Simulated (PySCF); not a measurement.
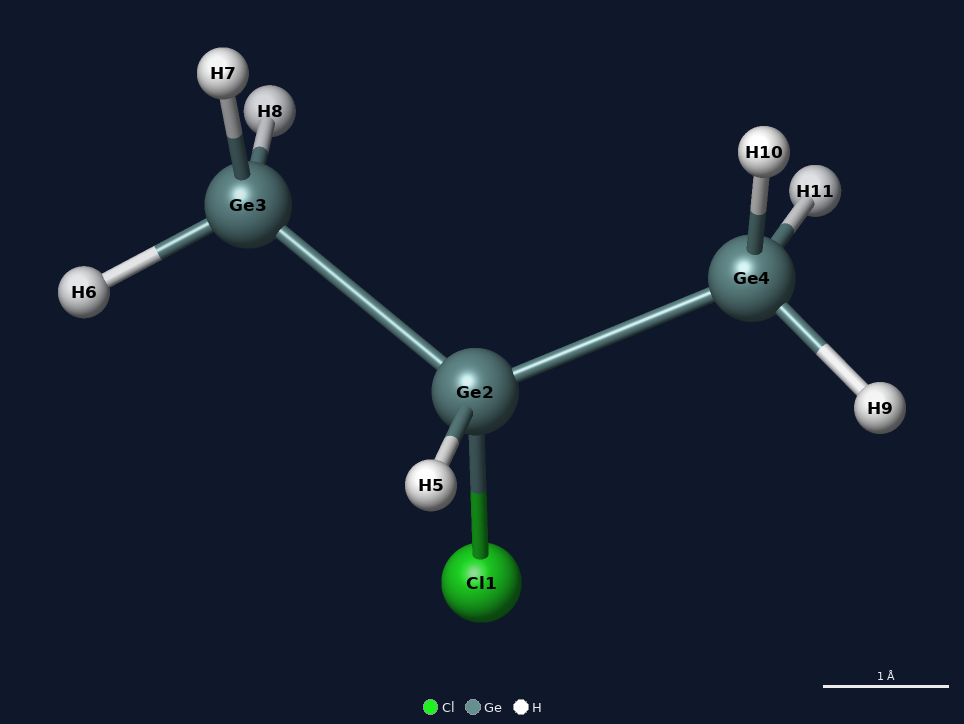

Orthographic view with a scale bar. The computed structure is the end point of a GFN2-xTB optimisation. No frequency run is at hand to confirm it as a minimum.

Give an XYZ file in the frame of the picture: x to the right, y up, z towards the viewer, origin at the mean of the atomic positions.

```xyz
11
ClGe3H7
Cl  -0.09  -2.37  -1.34
Ge  -0.14  -0.83   0.12
Ge  -1.97   0.67  -0.39
Ge   2.08   0.08   0.38
H   -0.50  -1.58   1.42
H   -3.29  -0.03  -0.51
H   -2.17   1.73   0.66
H   -1.79   1.42  -1.67
H    3.11  -0.96   0.70
H    2.18   1.09   1.48
H    2.59   0.78  -0.85
```

Run time: the TDDFT B3LYP/def2-SVPD run behind this (11 atoms in its input) needed 46 s (wall time) on one thread of Arm Neoverse V2, with a peak memory of 0.82 GiB. The host was shared with other jobs, which can slow a run.
